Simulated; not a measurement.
# PtCl$_{6}$ (charge −2): geometry relaxation

The run: geometry relaxation of PtCl$_{6}$, charge −2. Method and program: RKS PBE0-D4/def2-SVPD.

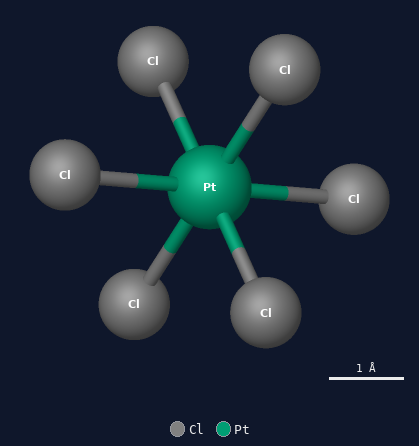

Fig. 1: The input geometry (ball-and-stick view, seen at a tilt). Sticks mark near contacts. Bond lengths as drawn: Cl–Pt 2.34 Å.

The input:
```yaml
crystal:
  periodic: [false, false, false]
  atoms:
    - { symbol: Cl, position_ang: [-0.88880519, -2.14081653, 0.3369756] }
    - { symbol: Pt, position_ang: [0.00032546, -0.00043825, -0.00014293] }
    - { symbol: Cl, position_ang: [2.15921149, -0.90658508, -0.05947931] }
    - { symbol: Cl, position_ang: [0.8894721, 2.13993853, -0.33726074] }
    - { symbol: Cl, position_ang: [-2.15856943, 0.90571056, 0.05917816] }
    - { symbol: Cl, position_ang: [0.18504356, 0.28777503, 2.31680516] }
    - { symbol: Cl, position_ang: [-0.18436798, -0.28869425, -2.31708594] }
total_charge: -2
basis:
  gaussian: { orbitals: def2-SVPD }
hamiltonian:
  xc: pbe0
  dispersion: d4
relax:
  f_tol: 0.004
  max_steps: 80
```

Launch command:
```bash
dft run input.yaml --threads 4 --pin off --max-ram 10240MiB --backend cpu --events-out ev --progress --plain --runs-dir out
```

Output:
```
The last accepted step is kept in [file] (removed where the run ends without a failure and the disk answers)
Engine: dft, x86_64-unknown-linux-gnu
Functional definition: PBE0
  parameter a = 0.25
  parameter kappa = 0.804
  parameter beta = 0.06672455060314922
  exchange = (1 - a)*pbe_x(kappa = kappa, mu = beta*pi^2/3) + a*exact_x
  correlation = pbe_c(beta = beta)
1933 factors; integrals over basis functions are off by at most 3.7e-4 eV
mean field evaluation 1: about -78321.4342 eV, gradient 9.7e1 eV
mean field evaluation 2: about -78238.5680 eV, gradient 2.1e2 eV
mean field evaluation 4: about -78342.8537 eV, gradient 3.5e0 eV
mean field evaluation 8: about -78343.1054 eV, gradient 2.4e-1 eV
mean field evaluation 16: about -78343.1055 eV, gradient 4.9e-6 eV
mean field -78343.10546150 eV, -2879.0560228460 hartree, gradient 1.2e-5 eV, S^2 0.000000; 0 other end points of the search recorded, 0 dependent functions left out
the calculation of the forces begins
reference -78343.10549449 eV, -2879.0560240583 hartree; 61, 61 occupied and 136, 136 virtual orbitals, 1933 factors
relax step   1: F+E_penalty+E_count = -78343.59144817 eV  Δ(F+E_penalty+E_count) = +0.000e0 eV  max|allowed force component| = 3.137e-1 eV/Å  Δτ_max = 0.0000 Å  (30 SCF iters, accepted)
these checks for a lower state are left out or cut short: starts, cluster_reference, orbital_swaps, neighbouring_geometries, increment
1933 factors; integrals over basis functions are off by at most 3.4e-4 eV
mean field -78343.13216969 eV, -2879.0570043537 hartree, gradient 2.4e-5 eV, S^2 0.000000; 0 other end points of the search recorded, 0 dependent functions left out
the calculation of the forces begins
reference -78343.13220309 eV, -2879.0570055815 hartree; 61, 61 occupied and 136, 136 virtual orbitals, 1933 factors
relax step   2: F+E_penalty+E_count = -78343.61217433 eV  Δ(F+E_penalty+E_count) = -2.073e-2 eV  max|allowed force component| = 5.506e-2 eV/Å  Δτ_max = 0.0273 Å  (32 SCF iters, accepted)
these checks for a lower state are left out or cut short: starts, cluster_reference, orbital_swaps, neighbouring_geometries, increment
1933 factors; integrals over basis functions are off by at most 3.4e-4 eV
mean field -78343.13194237 eV, -2879.0569960002 hartree, gradient 2.0e-5 eV, S^2 0.000000; 0 other end points of the search recorded, 0 dependent functions left out
the calculation of the forces begins
reference -78343.13197572 eV, -2879.0569972255 hartree; 61, 61 occupied and 136, 136 virtual orbitals, 1933 factors
relax step   3: F+E_penalty+E_count = -78343.61289646 eV  Δ(F+E_penalty+E_count) = -7.221e-4 eV  max|allowed force component| = 1.679e-4 eV/Å  Δτ_max = 0.0043 Å  (34 SCF iters, accepted)
1933 factors; integrals over basis functions are off by at most 3.4e-4 eV
mean field evaluation 32: about -78342.9158 eV, gradient 5.9e-1 eV
```

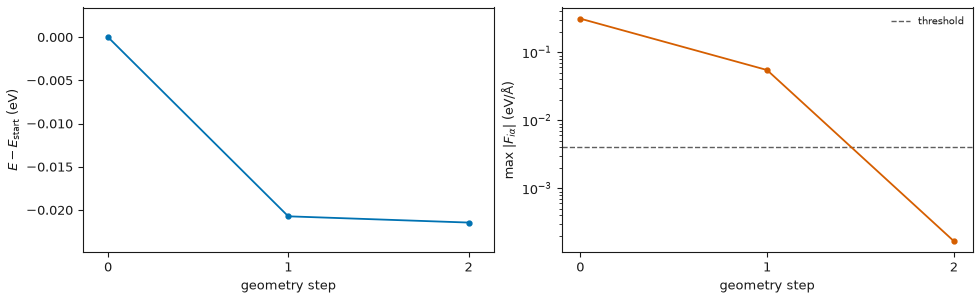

Fig. 2: Progress of the relaxation, step by step (the first geometry is step 0 here and step 1 in the log).

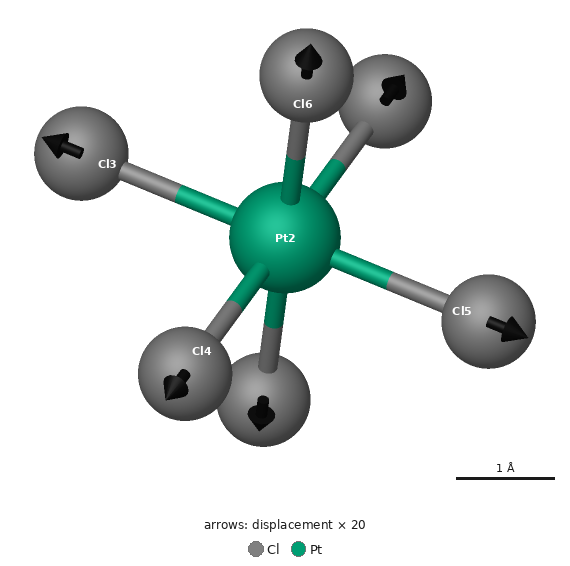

Fig. 3: The starting structure with the displacements as black arrows, magnified 20 times (ball-and-stick view, seen at a tilt). The two geometries are laid on each other by the best rigid fit. The largest moves after the best rigid fit, 0.023 Å, are those of Cl1, Cl3, Cl4, Cl5, Cl6 and Cl7. Pt stays in place. Among the contacts that change: Cl1–Pt2 2.342 → 2.365 Å. The energy falls by 0.021 eV in 2 geometry steps. The largest force component goes from 0.31 to 0.00017 eV/Å. (Atoms are counted from 1 in the order of the input.)

```
mean field -78343.13194237 eV, -2879.0569960002 hartree, gradient 2.0e-5 eV, S^2 0.000000; 1 other end points of the search recorded, 0 dependent functions left out
the calculation of the forces begins
reference -78343.13197572 eV, -2879.0569972255 hartree; 61, 61 occupied and 136, 136 virtual orbitals, 1933 factors
Total energy: -78343.61292980 eV, -2879.0746719622 hartree
Atom 0 at    -0.897528    -2.161824     0.340284 Å, force     0.000061     0.000140     0.000017 eV/Å
Atom 1 at     0.000325    -0.000438    -0.000143 Å, force     0.000067    -0.000089    -0.000019 eV/Å
Atom 2 at     2.180399    -0.915483    -0.060061 Å, force    -0.000143     0.000035    -0.000036 eV/Å
Atom 3 at     0.898197     2.160941    -0.340573 Å, force    -0.000108    -0.000129    -0.000007 eV/Å
Atom 4 at    -2.179753     0.914600     0.059766 Å, force     0.000168    -0.000023     0.000055 eV/Å
Atom 5 at     0.186850     0.290610     2.339542 Å, force    -0.000097     0.000003    -0.000150 eV/Å
Atom 6 at    -0.186180    -0.291516    -2.339825 Å, force     0.000052     0.000064     0.000141 eV/Å
Dipole moment:     0.000001    -0.000001    -0.000000 e Å
```

Trajectory as extended XYZ (Å, eV, eV/Å), 3 frames, from step=1 to step=3:
```
7
Properties=species:S:1:pos:R:3:forces:R:3 step=1 energy=-78343.59145
Cl   -0.8888   -2.1408    0.3370   -0.1204  -0.2898   0.0457
Pt    0.0003   -0.0004   -0.0001    0.0000   0.0000   0.0000
Cl    2.1592   -0.9066   -0.0595    0.2923  -0.1227  -0.0081
Cl    0.8895    2.1399   -0.3373    0.1203   0.2898  -0.0457
Cl   -2.1586    0.9057    0.0592   -0.2922   0.1227   0.0081
Cl    0.1850    0.2878    2.3168    0.0249   0.0391   0.3137
Cl   -0.1844   -0.2887   -2.3171   -0.0250  -0.0390  -0.3137
7
Properties=species:S:1:pos:R:3:forces:R:3 step=2 energy=-78343.61217
Cl   -0.8991   -2.1658    0.3409    0.0211   0.0509  -0.0081
Pt    0.0003   -0.0005   -0.0001   -0.0001   0.0001   0.0000
Cl    2.1844   -0.9172   -0.0602   -0.0513   0.0216   0.0015
Cl    0.8998    2.1649   -0.3412   -0.0211  -0.0509   0.0080
Cl   -2.1837    0.9163    0.0599    0.0513  -0.0216  -0.0015
Cl    0.1871    0.2912    2.3438   -0.0043  -0.0069  -0.0551
Cl   -0.1865   -0.2920   -2.3441    0.0043   0.0068   0.0551
7
Properties=species:S:1:pos:R:3:forces:R:3 step=3 energy=-78343.61290
Cl   -0.8975   -2.1618    0.3403    0.0001   0.0001   0.0000
Pt    0.0003   -0.0004   -0.0001    0.0001  -0.0001   0.0000
Cl    2.1804   -0.9155   -0.0601   -0.0001   0.0000   0.0000
Cl    0.8982    2.1609   -0.3406   -0.0001  -0.0001   0.0000
Cl   -2.1798    0.9146    0.0598    0.0002   0.0000   0.0001
Cl    0.1868    0.2906    2.3395   -0.0001   0.0000  -0.0001
Cl   -0.1862   -0.2915   -2.3398    0.0001   0.0001   0.0001
```

Summary:

- outcome: converged
- total energy: −78343.6129 eV
- mean-field energy: −78343.1320 eV
- SCF solution under orbital rotations: stable
- largest force (length of the vector) at the end: under 0.001 eV/Å
- hardware: 4 threads of Intel Xeon (Granite Rapids), 16 GiB of memory available, shared host
- wall time: 18 s (CPU time 67 s)
- peak memory: 0.89 GiB
